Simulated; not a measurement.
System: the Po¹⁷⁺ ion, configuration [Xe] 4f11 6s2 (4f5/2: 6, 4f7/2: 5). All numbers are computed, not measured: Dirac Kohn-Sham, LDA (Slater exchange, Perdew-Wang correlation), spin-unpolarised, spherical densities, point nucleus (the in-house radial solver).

```
Z 84
configuration [Xe] 4f11 6s2
relativity Dirac
functional lda,pw
spin unpolarised
j_filling energy
nucleus point
c 137.035999084
```

Wanted: the large and small radial components of the 5s1/2 spinor.

The spinor has κ = −1: the large component has l = 0 and 4 radial nodes (r = 0.0180, 0.0729, 0.188 and 0.427 bohr), the small one has l = 1. The small component carries 0.099 % of the norm; ⟨r⟩ = 0.742 bohr and the eigenvalue is −533.4 eV.

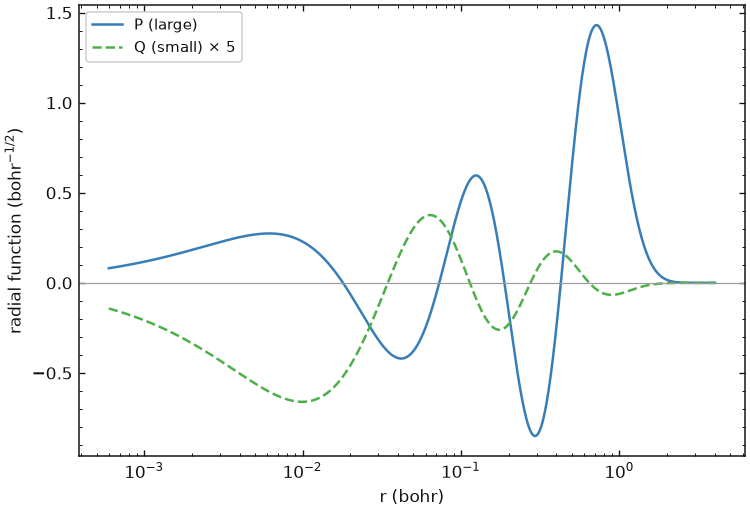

Run time: the run behind this needed 0.17 s (wall time) on one thread (processor not recorded).
